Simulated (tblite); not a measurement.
## C₃H₆P (charge −1): energy and gradient calculation

System: C₃H₆P, charge −1, SMILES C=CC[PH-].
Method: GFN2-xTB, U-SCC (tblite 0.8.0).

The geometry comes from this level: GFN2-xTB.

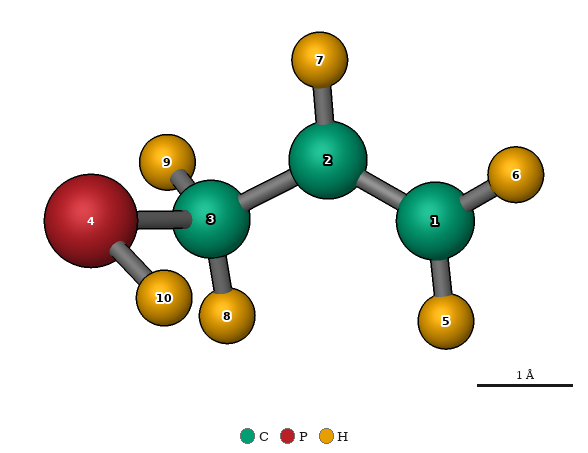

Figure 1. The structure (ball-and-stick view, seen at a tilt; atoms are numbered from 1 in the order of the input). Bond lengths as drawn: C–C 1.33 to 1.47 Å, C–H 1.08 to 1.09 Å, C–P 1.89 Å and H–P 1.37 Å.

**Key numbers**

```json
{"quantity": "outcome", "value": "converged"}
{"quantity": "total energy", "value": "−12.131114 hartree"}
{"quantity": "largest force", "value": "0.018 eV/Å"}
{"quantity": "hardware", "value": "1 thread of Intel Xeon @ 2.50GHz (Skylake/Cascade Lake), 189 GiB of memory available, shared host"}
{"quantity": "wall time", "value": "1.5 s"}
{"quantity": "peak memory", "value": "0.087 GiB"}
```

**Input (script.py)**
```python
import json
import numpy as np
from ase.io import read
from tblite.ase import TBLite
from ase.units import kcal, mol as mol_
from ase.units import Debye

system = read("start.xyz")
start = system.get_positions()

system.calc = TBLite(
    method="GFN2-xTB",
    charge=-1,
    accuracy=0.1,
    spin_polarization=1.0,
    verbosity=0,
)
print(f"Energy: {system.get_potential_energy() / (kcal / mol_):.6f} kcal/mol")
print(f"Dipole: {np.linalg.norm(system.get_dipole_moment()) / Debye:.4f} D")
print("Charges:", np.round(system.get_charges(), 4))
print("Forces (eV/angstrom):")
for a, F in zip(system, system.get_forces()):
    print(f"{a.symbol:<2} {F[0]:11.6f} {F[1]:11.6f} {F[2]:11.6f}")
json.dump(dict(energy=system.get_potential_energy(), forces=system.get_forces().tolist(), dipole=system.get_dipole_moment().tolist(), charges=system.get_charges().tolist(),
               symbols=system.get_chemical_symbols(), start=start.tolist(), final=system.positions.tolist()), open("results.json", "w"))
```

**File start.xyz**
```
10

C     -1.082430     1.050140     0.275870
C      0.002390     0.362020     0.614680
C      0.344870    -0.982460     0.124100
P      1.784430    -0.808120    -1.084500
H     -1.844820     0.623580    -0.357940
H     -1.242300     2.071010     0.591220
H      0.760900     0.830370     1.230660
H     -0.500920    -1.474960    -0.364870
H      0.720820    -1.623620     0.926790
H      1.057060    -0.047950    -1.956000
```

Command:
```bash
python script.py
```

**The program's output**
```
Energy: -7612.389031 kcal/mol
Dipole: 9.2377 D
Charges: [-0.1151 -0.0128  0.0381 -0.9139 -0.0052 -0.0162  0.0077 -0.0151 -0.0151
  0.0476]
Forces (eV/angstrom):
C    -0.015606   -0.001709   -0.003980
C     0.015283   -0.009023    0.003540
C    -0.008352    0.002482   -0.007283
P     0.002826    0.003085   -0.004476
H    -0.009845    0.001688   -0.005489
H    -0.000865    0.007195   -0.000856
H     0.010991    0.000224    0.006681
H     0.000667    0.001875    0.003058
H     0.002815   -0.004133    0.006119
H     0.002086   -0.001685    0.002686
```
